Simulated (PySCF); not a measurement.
Atomic calculation for Ir

System: Ir, configuration 1s2 2s2 2p6 3s2 3p6 3d10 4s2 4p6 4d10 4f14 5s2 5p6 5d9, multiplicity 2.
Method: unrestricted M06, x2c-TZVPPall, spin-free X2C-1e, Gaussian nucleus (PySCF).

**Key numbers**

- outcome: converged
- total energy: −17829.7033 hartree
- ⟨S²⟩: 0.754
- ⟨L²⟩: 7.86
- SCF iterations: 16
- hardware: 1 CPU thread, shared host
- CPU time: 9.2 s (integrals apart)

**Remarks**

This is not the ground configuration of the species. ⟨L²⟩ departs from that of the intended term, so the determinant mixes terms. To bear in mind: populations left the configuration by 0.31 electrons.

**Input file**
```python
from pyscf import gto, scf, dft, mp, cc
import basis_set_exchange as bse
mol = gto.M(atom="Ir 0 0 0", charge=0, spin=1, symmetry="D2h",
            basis=gto.basis.parse(bse.get_basis("x2c-TZVPPall", elements=["Ir"], fmt="nwchem")),
            nucmod="G")
mf = dft.UKS(mol, xc="M06").sfx2c1e()
mf.irrep_nelec = {'Ag': (11, 10), 'B1g': (3, 3), 'B2g': (3, 3), 'B3g': (3, 3), 'Au': (1, 1), 'B1u': (6, 6), 'B2u': (6, 6), 'B3u': (6, 6)}
mf.kernel()
```

The script is an equivalent of what the driver set up; the driver started from orbitals of its own, so the log can be shorter than this script's would be, and it computed the properties (radii, ⟨L²⟩, response) afterwards. It held the occupations shell by shell, which the script's counts by irreducible representation don't always enforce.

**The program's output (extracts)**
```
damping factor = 0
level_shift factor = 0
DIIS = <class 'pyscf.scf.diis.CDIIS'>
diis_start_cycle = 1
diis_space = 10
diis_damp = 0
SCF conv_tol = 1e-09
SCF conv_tol_grad = None
number electrons alpha = 39  beta = 38
XC functionals = M06
    Y. Zhao and D. G. Truhlar.,  Theor. Chem. Acc. 120, 215 (2008)
    Y. Zhao and D. G. Truhlar.,  Theor. Chem. Acc. 120, 215 (2008)
cycle= 1 E= -17829.6886423785  delta_E= -0.01  |g|= 0.259  |ddm|= 0.512
cycle= 2 E= -17829.6610002202  delta_E= 0.0276  |g|= 0.452  |ddm|= 0.375
cycle= 3 E= -17829.7054800718  delta_E= -0.0445  |g|= 0.0215  |ddm|= 0.265
cycle= 4 E= -17829.7102151312  delta_E= -0.00474  |g|= 0.0359  |ddm|= 0.211
cycle= 5 E= -17829.7080206765  delta_E= 0.00219  |g|= 0.0365  |ddm|= 0.0863
cycle= 6 E= -17829.7023412801  delta_E= 0.00568  |g|= 0.0357  |ddm|= 0.339
cycle= 7 E= -17829.7028958678  delta_E= -0.000555  |g|= 0.0483  |ddm|= 0.253
cycle= 8 E= -17829.7031576495  delta_E= -0.000262  |g|= 0.0373  |ddm|= 0.0343
cycle= 9 E= -17829.7030277114  delta_E= 0.00013  |g|= 0.0208  |ddm|= 0.0971
cycle= 10 E= -17829.7031189831  delta_E= -9.13e-05  |g|= 0.0147  |ddm|= 0.0579
cycle= 11 E= -17829.7031772944  delta_E= -5.83e-05  |g|= 0.00996  |ddm|= 0.0424
cycle= 12 E= -17829.7032397946  delta_E= -6.25e-05  |g|= 0.0035  |ddm|= 0.0348
cycle= 13 E= -17829.7032530811  delta_E= -1.33e-05  |g|= 0.000828  |ddm|= 0.0227
cycle= 14 E= -17829.7032536256  delta_E= -5.44e-07  |g|= 0.000137  |ddm|= 0.00402
cycle= 15 E= -17829.7032536217  delta_E= 3.92e-09  |g|= 1.89e-05  |ddm|= 0.0015
cycle= 16 E= -17829.7032536223  delta_E= -6.08e-10  |g|= 6.63e-06  |ddm|= 0.000146
converged SCF energy = -17829.7032536223  <S^2> = 0.75360504  2S+1 = 2.0036018
```

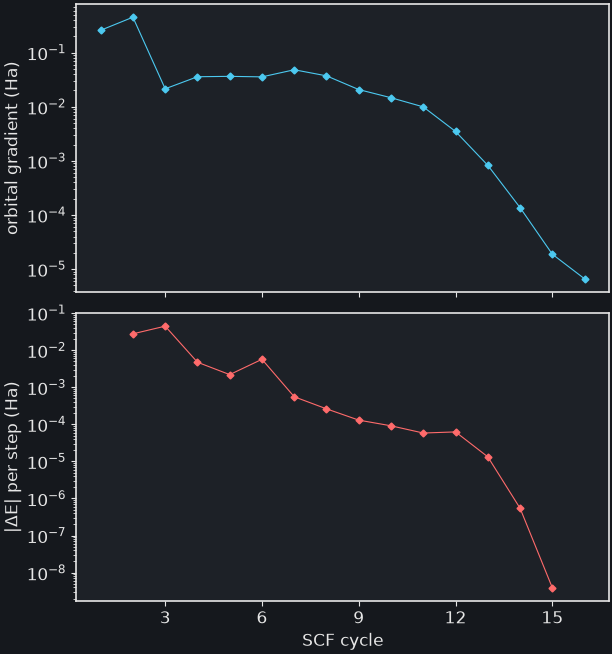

Convergence: orbital gradient and change of the energy from step to step (the smallest changes aren't drawn) against the SCF cycle. The residual comes down with one gentle hump, around step 7. It goes from 0.26 to 6.6×10⁻⁶ in 16 steps.

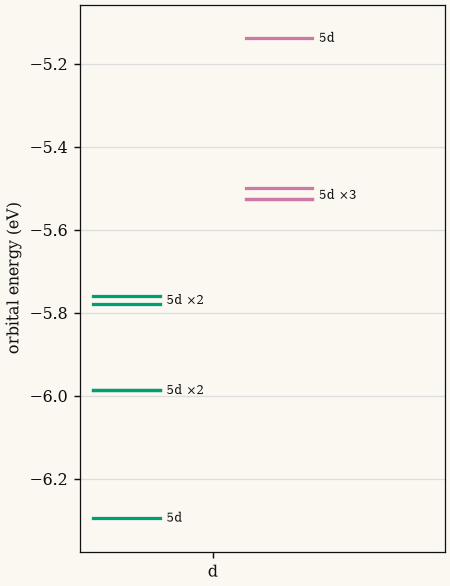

Orbital energies of the mean field, from the top down to −6.29 eV, by angular momentum, α spin at the left of each column and β at the right; ×n counts the orbitals under one label. The highest filled orbital is 5d β at −5.14 eV, the lowest empty one s α at −3.84 eV.
